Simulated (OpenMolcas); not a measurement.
Rn⁵⁺: multiconfigurational calculation

- system: Rn⁵⁺.
- method: state-averaged SS-RASPT2, IPEA shift 0.25, imaginary shift 0.1 hartree, closed shells 5d correlated, active space 3 electrons in the shells 6s 6p 6d; RAS3 6d with at most 2 electrons, basis ANO-R2, X2C scalar Hamiltonian, spin-orbit coupling by RASSI with atomic mean-field integrals (OpenMolcas)

**Key numbers**

- outcome: converged
- lowest level: 6s² 6p ²P°₁/₂
- first excited level: 6s² 6p ²P°₃/₂, 38,238 cm⁻¹
- energy of the lowest spin-free term: −23551.39636 hartree
- energy of the lowest spin-orbit level: −23551.51266 hartree
- CASPT2 correlation energy: −0.4290 hartree
- largest spread among components of a term: 80.5 cm⁻¹
- lowest reference weight: 0.928
- hardware: 1 CPU thread, shared host
- wall time: 17 s

**Remarks**

The components of ²D°, which symmetry makes degenerate, are split by 80 cm⁻¹ in CASPT2. This is an artefact; the levels of such states rest on averages and are uncertain by about as much. The run is of multi-state type; this report uses its single-state energies. Caveats: extra active shells serve correlation only, their own levels not computed; spin-orbit splittings of 6p ions too small; only configurations of the active space are included.

**The input**
```
&GATEWAY
Coord
1

Rn 0.0 0.0 0.0
Basis=ANO-R2
Group=XYZ
NoMove
AngMom=0.0 0.0 0.0
AMFI
&SEWARD
&RASSCF
FileOrb=start.orb
Symmetry=2
Spin=4
nActEl=3 0 0
Inactive=20 19
Ras2=1 3
CIRoot=1 1 1
SDav=1
CIMx=300
Iter=120 100
PrWF=0.3
OrbListing=Nothing
MaxOrb=0
Atom
>>> COPY $Project.JobIph JOBPRE
&RASSCF
FileOrb=start.orb
Symmetry=2
Spin=4
nActEl=3 0 2
Inactive=20 19
Ras2=1 3
Ras3=5 0
CIRoot=1 1 1
SDav=46
CIMx=300
Iter=120 100
PrWF=0.3
OrbListing=Nothing
MaxOrb=0
Thrs=2.0e-7 1.0e-1 5.0e-4
Atom
>>> COPY $Project.JobIph JOB001
&RASSCF
FileOrb=start.orb
Symmetry=2
Spin=2
nActEl=3 0 2
Inactive=20 19
Ras2=1 3
Ras3=5 0
CIRoot=11 11 1
SDav=116
CIMx=300
Iter=120 100
PrWF=0.3
OrbListing=Nothing
MaxOrb=0
Thrs=2.0e-7 1.0e-1 5.0e-4
Atom
>>> COPY $Project.JobIph JOB002
&RASSCF
FileOrb=start.orb
Symmetry=1
Spin=4
nActEl=3 0 2
Inactive=20 19
Ras2=1 3
Ras3=5 0
CIRoot=3 3 1
SDav=28
CIMx=300
Iter=120 100
PrWF=0.3
OrbListing=Nothing
MaxOrb=0
Thrs=2.0e-7 1.0e-1 5.0e-4
Atom
>>> COPY $Project.JobIph JOB003
&RASSCF
FileOrb=start.orb
Symmetry=1
Spin=2
nActEl=3 0 2
Inactive=20 19
Ras2=1 3
Ras3=5 0
CIRoot=9 9 1
SDav=84
CIMx=300
Iter=120 100
PrWF=0.3
OrbListing=Nothing
MaxOrb=0
Thrs=2.0e-7 1.0e-1 5.0e-4
Atom
>>> COPY $Project.JobIph JOB004
&RASSI
NrOfJobIphs=4 1 11 3 9
1
1 2 3 4 5 6 7 8 9 10 11
1 2 3
1 2 3 4 5 6 7 8 9
IphNames
JOB001
JOB002
JOB003
JOB004
EJob
SpinOrbit
DIPRint=1.0
SOCoupling=1000.0
Subsets=2
MEES
Property=10
'ANGMOM' 1 'ANGMOM' 2 'ANGMOM' 3 'MLTPL  1' 1 'MLTPL  1' 2 'MLTPL  1' 3
'AMFI' 1 'AMFI' 2 'AMFI' 3 'MLTPL  2' 6
SOProperty=3
'ANGMOM' 1 'ANGMOM' 2 'ANGMOM' 3
>>> COPY JOB001 $Project.JobIph
&CASPT2
Multistate=1 1
Frozen=15 19
IPEA=0.25
Imaginary=0.1
MaxIter=60
WThr=0.0 0.3 0.05
PrWF=0.5
NoMix
>>> COPY JOB002 $Project.JobIph
&CASPT2
Multistate=11 1 2 3 4 5 6 7 8 9 10 11
Frozen=15 19
IPEA=0.25
Imaginary=0.1
MaxIter=60
WThr=0.0 0.3 0.05
PrWF=0.5
NoMix
>>> COPY JOB003 $Project.JobIph
&CASPT2
Multistate=3 1 2 3
Frozen=15 19
IPEA=0.25
Imaginary=0.1
MaxIter=60
WThr=0.0 0.3 0.05
PrWF=0.5
NoMix
>>> COPY JOB004 $Project.JobIph
&CASPT2
Multistate=9 1 2 3 4 5 6 7 8 9
Frozen=15 19
IPEA=0.25
Imaginary=0.1
MaxIter=60
WThr=0.0 0.3 0.05
PrWF=0.5
NoMix
```

The file start.orb holds starting orbitals from an earlier step. A driver script formed the levels outside the program, from RASSI's spin-orbit matrix and the CASPT2 energies (for multi-state variants, the effective Hamiltonian), averaged over the components of each term or state. The log and the time are those of the CASPT2 step.

Run as:
```bash
OMP_NUM_THREADS=1 MOLCAS_MEM=1689 MOLCAS_PROJECT=a pymolcas a.inp > a.log  # once for each step of the input, in one work folder
```

**The program's output (extracts)**
```
--- CASPT2 ---
Orbital specifications:
      -----------------------

      Symmetry species                           1   2
                                                ag  au
      Frozen orbitals                           15  19
      Inactive orbitals                          5   0
      Active orbitals                            6   3
      Secondary orbitals                        16  20
      Deleted orbitals                           0   0
      Number of basis functions                 42  42
Type of calculation                        SS-CASPT2
      Fock operator                              state-specific
      IPEA shift                                 0.25
      Real shift                                 0.00
      Imaginary shift                            0.10
      The input orbitals will be transformed to quasi-canonical
Reference energy:      -23549.6994063135
      E2 (Non-variational):      -0.4313062202
      Shift correction:          -0.0001295037
      E2 (Variational):          -0.4314357239
      Total energy:          -23550.1308420373
      Residual norm:              0.0000003376
      Reference weight:           0.93753
      Contributions to the CASPT2 correlation energy
      Active & Virtual Only:         -0.0024411369
      One Inactive Excited:          -0.1426366058
      Two Inactive Excited:          -0.2862284775
::    CASPT2 Root  1     Total energy: -23550.13084204
--- CASPT2 ---
Orbital specifications:
      -----------------------

      Symmetry species                           1   2
                                                ag  au
      Frozen orbitals                           15  19
      Inactive orbitals                          5   0
      Active orbitals                            6   3
      Secondary orbitals                        16  20
      Deleted orbitals                           0   0
      Number of basis functions                 42  42
Type of calculation                        MS-CASPT2
      Fock operator                              state-specific
      IPEA shift                                 0.25
      Real shift                                 0.00
      Imaginary shift                            0.10
      The input orbitals will be transformed to quasi-canonical
Reference energy:      -23550.9673180807
      E2 (Non-variational):      -0.4289451832
      Shift correction:          -0.0000961224
      E2 (Variational):          -0.4290413056
      Total energy:          -23551.3963593864
      Residual norm:              0.0000005806
      Reference weight:           0.94349
      Contributions to the CASPT2 correlation energy
      Active & Virtual Only:         -0.0104699715
      One Inactive Excited:          -0.1330436095
      Two Inactive Excited:          -0.2854316022
Reference energy:      -23550.9673180807
      E2 (Non-variational):      -0.4289462620
      Shift correction:          -0.0000961246
      E2 (Variational):          -0.4290423866
      Total energy:          -23551.3963604673
      Residual norm:              0.0000005806
      Reference weight:           0.94348
      Contributions to the CASPT2 correlation energy
      Active & Virtual Only:         -0.0104709980
      One Inactive Excited:          -0.1330436619
      Two Inactive Excited:          -0.2854316021
::    CASPT2 Root  1     Total energy: -23551.39635939
::    CASPT2 Root  2     Total energy: -23551.39636047
::    CASPT2 Root  3     Total energy: -23551.39634900
::    CASPT2 Root  4     Total energy: -23550.13857449
::    CASPT2 Root  5     Total energy: -23550.13822481
::    CASPT2 Root  6     Total energy: -23550.13821276
::    CASPT2 Root  7     Total energy: -23550.13820776
::    CASPT2 Root  8     Total energy: -23550.13838028
::    CASPT2 Root  9     Total energy: -23550.05210617
::    CASPT2 Root 10     Total energy: -23550.05212113
::    CASPT2 Root 11     Total energy: -23550.05210127
::    MS-CASPT2 Root  1     Total energy: -23551.39705908
::    MS-CASPT2 Root  2     Total energy: -23551.39705774
::    MS-CASPT2 Root  3     Total energy: -23551.39704764
::    MS-CASPT2 Root  4     Total energy: -23550.13874280
::    MS-CASPT2 Root  5     Total energy: -23550.13865763
::    MS-CASPT2 Root  6     Total energy: -23550.13828114
::    MS-CASPT2 Root  7     Total energy: -23550.13806594
::    MS-CASPT2 Root  8     Total energy: -23550.13785258
::    MS-CASPT2 Root  9     Total energy: -23550.05142245
::    MS-CASPT2 Root 10     Total energy: -23550.05140757
::    MS-CASPT2 Root 11     Total energy: -23550.05140295
--- CASPT2 ---
Orbital specifications:
      -----------------------

      Symmetry species                           1   2
                                                ag  au
      Frozen orbitals                           15  19
      Inactive orbitals                          5   0
      Active orbitals                            6   3
      Secondary orbitals                        16  20
      Deleted orbitals                           0   0
      Number of basis functions                 42  42
Type of calculation                        MS-CASPT2
      Fock operator                              state-specific
      IPEA shift                                 0.25
      Real shift                                 0.00
      Imaginary shift                            0.10
      The input orbitals will be transformed to quasi-canonical
Reference energy:      -23550.4538610384
      E2 (Non-variational):      -0.3903806697
      Shift correction:          -0.0000820932
      E2 (Variational):          -0.3904627629
      Total energy:          -23550.8443238013
      Residual norm:              0.0000002034
      Reference weight:           0.95016
      Contributions to the CASPT2 correlation energy
      Active & Virtual Only:         -0.0024131293
      One Inactive Excited:          -0.1022809285
      Two Inactive Excited:          -0.2856866119
Reference energy:      -23550.4538610384
      E2 (Non-variational):      -0.3903813418
      Shift correction:          -0.0000820943
      E2 (Variational):          -0.3904634361
      Total energy:          -23550.8443244745
      Residual norm:              0.0000002034
      Reference weight:           0.95016
      Contributions to the CASPT2 correlation energy
      Active & Virtual Only:         -0.0024131300
      One Inactive Excited:          -0.1022816000
      Two Inactive Excited:          -0.2856866117
::    CASPT2 Root  1     Total energy: -23550.84432380
::    CASPT2 Root  2     Total energy: -23550.84432447
::    CASPT2 Root  3     Total energy: -23550.84431481
::    MS-CASPT2 Root  1     Total energy: -23550.84432447
::    MS-CASPT2 Root  2     Total energy: -23550.84432380
::    MS-CASPT2 Root  3     Total energy: -23550.84431481
--- CASPT2 ---
Orbital specifications:
      -----------------------

      Symmetry species                           1   2
                                                ag  au
      Frozen orbitals                           15  19
      Inactive orbitals                          5   0
      Active orbitals                            6   3
      Secondary orbitals                        16  20
      Deleted orbitals                           0   0
      Number of basis functions                 42  42
Type of calculation                        MS-CASPT2
      Fock operator                              state-specific
      IPEA shift                                 0.25
      Real shift                                 0.00
      Imaginary shift                            0.10
      The input orbitals will be transformed to quasi-canonical
Reference energy:      -23550.3520614713
      E2 (Non-variational):      -0.4074224057
      Shift correction:          -0.0001049903
      E2 (Variational):          -0.4075273960
      Total energy:          -23550.7595888673
      Residual norm:              0.0000000716
      Reference weight:           0.94530
      Contributions to the CASPT2 correlation energy
      Active & Virtual Only:         -0.0093922705
      One Inactive Excited:          -0.1126179592
      Two Inactive Excited:          -0.2854121759
Reference energy:      -23550.3520614713
      E2 (Non-variational):      -0.4074551952
      Shift correction:          -0.0001049634
      E2 (Variational):          -0.4075601586
      Total energy:          -23550.7596216298
      Residual norm:              0.0000000725
      Reference weight:           0.94529
      Contributions to the CASPT2 correlation energy
      Active & Virtual Only:         -0.0093943217
      One Inactive Excited:          -0.1126485158
      Two Inactive Excited:          -0.2854123577
::    CASPT2 Root  1     Total energy: -23550.75958887
::    CASPT2 Root  2     Total energy: -23550.75962163
::    CASPT2 Root  3     Total energy: -23550.75959203
::    CASPT2 Root  4     Total energy: -23550.75960551
::    CASPT2 Root  5     Total energy: -23550.75964425
::    CASPT2 Root  6     Total energy: -23550.65224884
::    CASPT2 Root  7     Total energy: -23550.65663115
::    CASPT2 Root  8     Total energy: -23550.65661825
::    CASPT2 Root  9     Total energy: -23550.65661144
::    MS-CASPT2 Root  1     Total energy: -23550.75989902
::    MS-CASPT2 Root  2     Total energy: -23550.75976043
::    MS-CASPT2 Root  3     Total energy: -23550.75966959
::    MS-CASPT2 Root  4     Total energy: -23550.75949914
::    MS-CASPT2 Root  5     Total energy: -23550.75923562
::    MS-CASPT2 Root  6     Total energy: -23550.65663134
::    MS-CASPT2 Root  7     Total energy: -23550.65661854
::    MS-CASPT2 Root  8     Total energy: -23550.65661156
::    MS-CASPT2 Root  9     Total energy: -23550.65223673
```

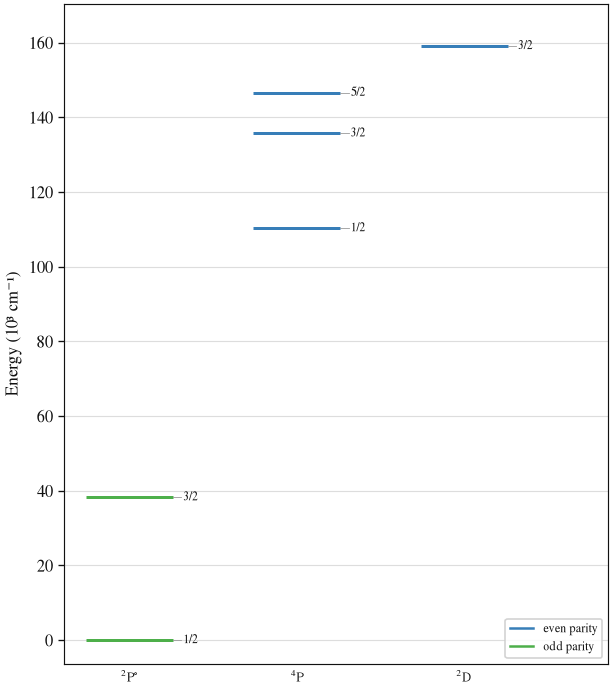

*Level diagram of Rn⁵⁺.*

The lowest level is 6s² 6p ²P°₁/₂. The first excited level, 6s² 6p ²P°₃/₂, lies at 38,200 cm⁻¹. Among those computed, the lowest level of opposite parity, 6s 6p² ⁴P₁/₂, is at 110,000 cm⁻¹. The leading LS term holds 87 % of a level on average, 100 % of the ground level. The ground level has g = 0.666. Spin-orbit coupling puts the ground level 25,500 cm⁻¹ below the lowest spin-free term.

| Configuration | Level | E (cm⁻¹) |
| --- | --- | --- |
| 6s² 6p | ²P°₁/₂ | 0 |
| 6s² 6p | ²P°₃/₂ | 38,240 |
| 6s 6p² | ⁴P₁/₂ | 110,300 |
| 6s 6p² | ⁴P₃/₂ | 135,700 |
| 6s 6p² | ⁴P₅/₂ | 146,600 |
| 6s 6p² | ²D₃/₂ | 159,100 |
